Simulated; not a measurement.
## AlH$_{2}$ClO: molecular dynamics

- system: AlH$_{2}$ClO
- method: UKS BHLYP/def2-SVP

It belongs to a series of runs on one base structure; here: dynamics from the start.

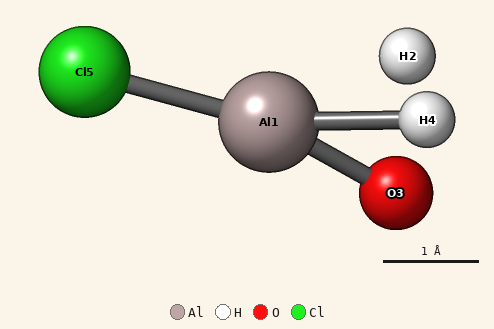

*The input geometry (ball-and-stick view, seen at an oblique angle; atoms are numbered from 1 in the order of the input). Sticks mark near contacts.*

Bond lengths as drawn: Al–Cl 2.01 Å, Al–H 1.73 Å and Al–O 1.61 Å.

The input:
```yaml
crystal:
  periodic: [false, false, false]
  atoms:
    - { symbol: Al, position_ang: [0.0352, 0.3438, -0.4571] }
    - { symbol: H, position_ang: [-0.4611, -0.4893, 1.2934] }
    - { symbol: O, position_ang: [0.9614, -0.9647, -0.327] }
    - { symbol: H, position_ang: [0.2297, -0.9088, 0.7244] }
    - { symbol: Cl, position_ang: [-0.7651, 2.019, -1.2338] }
magnetization:
  spin_polarized: true
basis:
  gaussian: { orbitals: def2-SVP }
hamiltonian:
  xc: bhlyp
md:
  timestep: 0.5
  n_steps: 150
  ensemble: nve
  temperature: 1000.0
  initial_velocities: maxwell_boltzmann
  seed: 815720
```

Run on 1 CPU thread, shared host.

Command:
```bash
dft run input.yaml --threads 1 --pin off --max-ram 2048MiB --backend cpu --events-out ev --progress --plain --runs-dir out
```

Output:
```
Error: YAML parse error: error: line 14 column 7: hamiltonian.xc: unknown variant `bhlyp`, expected one of `lda`, `lda-pw`, `pw92`, `pbe`, `pbesol`, `rpbe`, `revpbe`, `blyp`, `pbe0`, `revpbe0`, `b3lyp`, `b3lyp5`, `hse06`, `wpbeh`, `hiss`, `lc_wpbe`, `cam_b3lyp`, `hf`, `r2scan`, `r2scanh`, `r2scan0`, `r2scan50`
  --> <input>:14:7
   |
12 |   gaussian: { orbitals: def2-SVP }
13 | hamiltonian:
14 |   xc: bhlyp
   |       ^ hamiltonian.xc: unknown variant `bhlyp`, expected one of `lda`, `lda-pw`, `pw92`, `pbe`, `pbesol`, `rpbe`, `revpbe`, `blyp`, `pbe0`, `revpbe0`, `b3lyp`, `b3lyp5`, `hse06`, `wpbeh`, `hiss`, `lc_wpbe`, `cam_b3lyp`, `hf`, `r2scan`, `r2scanh`, `r2scan0`, `r2scan50`
15 | md:
16 |   timestep: 0.5
   |
```

What the run reported:

| quantity | value |
| --- | --- |
| outcome | refused by the program |

Diagnosis:

The program refused the input: “YAML parse error: error: line 14 column 7: hamiltonian.xc: unknown variant `bhlyp`, expected one of `lda`, `lda-pw`, `pw92`, `pbe`, `pbesol`, `rpbe`, `revpbe`, `blyp`, `pbe0`, `revpbe0`, `b3lyp`, `b3lyp5`, `hse06`, `wpbeh`, `hiss`, `lc_wpbe`, `cam_b3lyp`, `hf`, `r2scan`, `r2scanh`, `r2scan0`, `r2scan50` --> …”

Run time: the BHLYP/def2-SVP dynamics run behind this (5 atoms in its input) lasted 0.02 s of wall time on one thread (processor not recorded). The program was a development build.
